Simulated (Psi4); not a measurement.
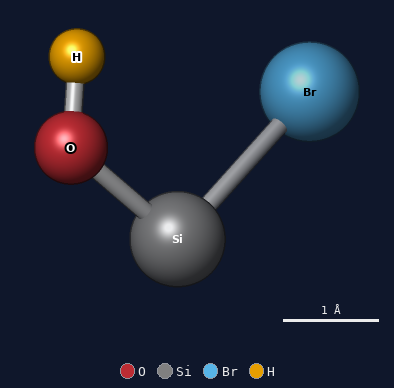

The structure (ball-and-stick view, seen at a tilt).

# Run report: SiHBrO (charge +1), single-point calculation

System: SiHBrO, charge +1, multiplicity 2.
Method: HF/aug-cc-pVDZ, UHF (Psi4 1.11).

The geometry is that of the parent species in another charge or spin state. The geometry comes from this level: PBE0-D4/def2-TZVP.

Output
```
Psi4 1.11 release

   => Loading Basis Set <=

    Name: AUG-CC-PVDZ
    Role: ORBITAL
    Keyword: BASIS

         ---------------------------------------------------------
                                   SCF
                              UHF Reference
                        1 Threads,   1525 MiB Core
         ---------------------------------------------------------

  ==> Geometry <==

    Molecular point group: c1
    Full point group: C1

    Geometry (in Angstrom), charge = 1, multiplicity = 2:

       Center              X                  Y                   Z               Mass
    ------------   -----------------  -----------------  -----------------  -----------------
         O           -1.714393680139     1.039406861961    -0.951753696867    15.994914619570
         SI          -1.419693680139    -0.225293138039     0.042546303133    27.976926534650
         BR           0.863406319861    -0.150893138039     0.194346303133    78.918337600000
         H           -0.990593680139     1.573706861961    -1.294453696867     1.007825032230

  Running in c1 symmetry.

  Rotational constants: A =      0.69244  B =      0.09310  C =      0.08206 [cm^-1]
  Rotational constants: A =  20758.75868  B =   2790.96600  C =   2460.19818 [MHz]
  Nuclear repulsion =  211.840014137076139

  Charge       = 1
  Multiplicity = 2
  Electrons    = 57
  Nalpha       = 29
  Nbeta        = 28

  ==> Algorithm <==

  SCF Algorithm Type is PK.
  DIIS enabled.
  MOM disabled.
  Fractional occupation disabled.
  Guess Type is SAD.
  Energy threshold   = 1.00e-09
  Density threshold  = 1.00e-08
  Integral threshold = 1.00e-12

  ==> Primary Basis <==

  Basis Set: AUG-CC-PVDZ
    Blend: AUG-CC-PVDZ
    Number of shells: 39
    Number of basis functions: 95
    Number of Cartesian functions: 102
    Spherical Harmonics?: true
    Max angular momentum: 2

  ==> Integral Setup <==

  Using in-core PK algorithm.
   Calculation information:
      Number of atoms:                   4
      Number of AO shells:              39
      Number of primitives:            178
      Number of atomic orbitals:       102
      Number of basis functions:        95

      Integral cutoff                 1.00e-12
      Number of threads:                 1

  Performing in-core PK
  Using 20798160 doubles for integral storage.
  We computed 303257 shell quartets total.
  Whereas there are 304590 unique shell quartets.

  ==> DiskJK: Disk-Based J/K Matrices <==

    J tasked:                  Yes
    K tasked:                  Yes
    wK tasked:                  No
    Memory [MiB]:             1144
    Schwarz Cutoff:          1E-12

  Minimum eigenvalue in the overlap matrix is 9.8223094401E-04.
  Reciprocal condition number of the overlap matrix is 1.4908364470E-04.
    Using symmetric orthogonalization.

  ==> Pre-Iterations <==

  SCF Guess: Superposition of Atomic Densities via on-the-fly atomic UHF (no occupation information).

   -------------------------
    Irrep   Nso     Nmo
   -------------------------
     A         95      95
   -------------------------
    Total      95      95
   -------------------------

  ==> Iterations <==

                        Total Energy        Delta E     RMS |[F,P]|

   @UHF iter SAD: -2934.48234365490407   -2.93448e+03   0.00000e+00
   @UHF iter   1: -2936.28657720917909   -1.80423e+00   7.42869e-03 DIIS/ADIIS
   @UHF iter   2: -2936.43520962397588   -1.48632e-01   4.27252e-03 DIIS/ADIIS
   @UHF iter   3: -2936.50898804502867   -7.37784e-02   6.45892e-04 DIIS/ADIIS
   @UHF iter   4: -2936.51199564851822   -3.00760e-03   2.51303e-04 DIIS/ADIIS
   @UHF iter   5: -2936.51295437455110   -9.58726e-04   1.22685e-04 DIIS/ADIIS
   @UHF iter   6: -2936.51330831016776   -3.53936e-04   7.25771e-05 DIIS
   @UHF iter   7: -2936.51354598827811   -2.37678e-04   4.17751e-05 DIIS
   @UHF iter   8: -2936.51364943849330   -1.03450e-04   1.91758e-05 DIIS
   @UHF iter   9: -2936.51367388948529   -2.44510e-05   8.06834e-06 DIIS
   @UHF iter  10: -2936.51367793113241   -4.04165e-06   4.49368e-06 DIIS
   @UHF iter  11: -2936.51367923015232   -1.29902e-06   2.86860e-06 DIIS
   @UHF iter  12: -2936.51367990666586   -6.76514e-07   1.21453e-06 DIIS
   @UHF iter  13: -2936.51367999837612   -9.17103e-08   4.78180e-07 DIIS
   @UHF iter  14: -2936.51368000706316   -8.68704e-09   1.54306e-07 DIIS
   @UHF iter  15: -2936.51368000758339   -5.20231e-10   6.20415e-08 DIIS
   @UHF iter  16: -2936.51368000764433   -6.09361e-11   3.72938e-08 DIIS
   @UHF iter  17: -2936.51368000767070   -2.63753e-11   1.82082e-08 DIIS
   @UHF iter  18: -2936.51368000767570   -5.00222e-12   8.40460e-09 DIIS
  Energy and wave function converged.

  ==> Post-Iterations <==

   @Spin Contamination Metric:   3.344151843E-02
   @S^2 Expected:                7.500000000E-01
   @S^2 Observed:                7.834415184E-01
   @S   Expected:                5.000000000E-01
   @S   Observed:                5.000000000E-01

    Orbital Energies [Eh]
    ---------------------

    Alpha Occupied:

       1A   -490.316291     2A    -69.188565     3A    -65.451487
       4A    -58.810307     5A    -58.806692     6A    -58.806522
       7A    -20.833159     8A    -10.102678     9A     -7.719574
      10A     -7.705576    11A     -7.705126    12A     -6.521137
      13A     -4.627400    14A     -4.622741    15A     -4.620226
      16A     -3.452901    17A     -3.448943    18A     -3.448364
      19A     -3.436631    20A     -3.436594    21A     -1.605225
      22A     -1.262926    23A     -1.011887    24A     -0.865516
      25A     -0.783561    26A     -0.776416    27A     -0.686705
      28A     -0.659281    29A     -0.656302

    Alpha Virtual:

      30A     -0.217598    31A     -0.135441    32A     -0.100559
      33A     -0.089297    34A     -0.060387    35A     -0.057777
      36A     -0.045855    37A     -0.025585    38A     -0.010517
      39A      0.005805    40A      0.006003    41A      0.033292
      42A      0.047557    43A      0.058270    44A      0.080934
      45A      0.089414    46A      0.099345    47A      0.107475
      48A      0.120596    49A      0.159869    50A      0.188393
      51A      0.207225    52A      0.208723    53A      0.236170
      54A      0.249143    55A      0.289771    56A      0.301525
      57A      0.315981    58A      0.326455    59A      0.331474
      60A      0.407343    61A      0.443994    62A      0.463680
      63A      0.483374    64A      0.492900    65A      0.513447
      66A      0.563198    67A      0.633872    68A      0.701002
      69A      0.720555    70A      0.761338    71A      0.770165
      72A      0.821911    73A      0.887033    74A      0.925203
      75A      0.992234    76A      1.028943    77A      1.042109
      78A      1.076706    79A      1.098179    80A      1.126056
      81A      1.146171    82A      1.214347    83A      1.290337
      84A      1.351962    85A      1.458766    86A      1.863332
      87A      2.024393    88A      2.219528    89A      2.444659
      90A      2.662215    91A      3.403642    92A      3.438106
      93A      3.445288    94A      3.489725    95A      3.964022

    Beta Occupied:

       1A   -490.314541     2A    -69.182588     3A    -65.450514
       4A    -58.806174     5A    -58.806035     6A    -58.805160
       7A    -20.831803     8A    -10.099314     9A     -7.708487
      10A     -7.704394    11A     -7.703324    12A     -6.510421
      13A     -4.618486    14A     -4.618122    15A     -4.610079
      16A     -3.448578    17A     -3.445456    18A     -3.444748
      19A     -3.436064    20A     -3.436035    21A     -1.599840
      22A     -1.227025    23A     -0.984213    24A     -0.849317
      25A     -0.779486    26A     -0.729059    27A     -0.652351
      28A     -0.647469

    Beta Virtual:

      29A     -0.298955    30A     -0.182859    31A     -0.102056
      32A     -0.090162    33A     -0.082118    34A     -0.058713
      35A     -0.046837    36A     -0.035562    37A     -0.018862
      38A     -0.004260    39A      0.006707    40A      0.008771
      41A      0.043984    42A      0.049704    43A      0.062945
      44A      0.088980    45A      0.094349    46A      0.101693
      47A      0.114477    48A      0.128794    49A      0.163843
      50A      0.198824    51A      0.211223    52A      0.215619
      53A      0.241963    54A      0.276228    55A      0.306398
      56A      0.307867    57A      0.333133    58A      0.336733
      59A      0.347212    60A      0.420017    61A      0.450965
      62A      0.488611    63A      0.491205    64A      0.512922
      65A      0.526061    66A      0.574857    67A      0.642741
      68A      0.704602    69A      0.734876    70A      0.767105
      71A      0.778835    72A      0.833973    73A      0.888273
      74A      0.931446    75A      0.996696    76A      1.037086
      77A      1.048945    78A      1.088993    79A      1.116348
      80A      1.134918    81A      1.157304    82A      1.222427
      83A      1.289959    84A      1.356668    85A      1.460013
      86A      1.865204    87A      2.027304    88A      2.223634
      89A      2.447913    90A      2.665616    91A      3.403512
      92A      3.437823    93A      3.446945    94A      3.493215
      95A      3.966907

    Final Occupation by Irrep:
              A
    DOCC [    28 ]
    SOCC [     1 ]
    NA   [    29 ]
    NB   [    28 ]

  @UHF Final Energy: -2936.51368000767570

   => Energetics <=

    Nuclear Repulsion Energy =            211.8400141370761389
    One-Electron Energy =               -4494.8895703538191810
    Two-Electron Energy =                1346.5358762090675100
    Total Energy =                      -2936.5136800076761574

  UHF NO Occupations:
  HONO-2 :   27  A 1.9995798
  HONO-1 :   28  A 1.9842475
  HONO-0 :   29  A 1.0000000
  LUNO+0 :   30  A 0.0157525
  LUNO+1 :   31  A 0.0004202
  LUNO+2 :   32  A 0.0004139
  LUNO+3 :   33  A 0.0001324

Computation Completed

Properties will be evaluated at   0.000000,   0.000000,   0.000000 [a0]

Properties computed using the SCF density matrix

 Multipole Moments:

 ------------------------------------------------------------------------------------
     Multipole            Electronic (a.u.)      Nuclear  (a.u.)        Total (a.u.)
 ------------------------------------------------------------------------------------

 L = 1.  Multiply by 2.5417464519 to convert [e a0] to [Debye]
 Dipole X            :          6.5223905           -8.2434265           -1.7210360
 Dipole Y            :         -2.9345905            2.7469021           -0.1876884
 Dipole Z            :          2.8409479           -2.8548365           -0.0138886
 Magnitude           :                                                    1.7312957

 ------------------------------------------------------------------------------------

	total time  =         26 seconds =       0.43 minutes

    Psi4 run time: 0:00:26.36
```

This output came from the following input.

Input file (input.in)
```
memory 1600 MB

molecule molecule1 {
  1 2
  O     -0.885200     0.465100    -0.454500
  Si    -0.590500    -0.799600     0.539800
  Br     1.692600    -0.725200     0.691600
  H     -0.161400     0.999400    -0.797200
  symmetry c1
}

set basis aug-cc-pVDZ
set reference uhf
set puream true
set e_convergence 1e-09
set d_convergence 1e-08
set scf_type pk
set maxiter 200

energy_value = energy('scf')
```

Launch command:
```bash
psi4 -n 1 input.in input.out
```

Summary

```csv
quantity,value
outcome,converged
total energy,−2936.513680 hartree
basis functions,95
⟨S²⟩,0.783
hardware,"1 thread of Intel Xeon @ 2.50GHz (Skylake/Cascade Lake), 192 GiB of memory available, shared host"
wall time,28 s
peak memory,0.57 GiB
```
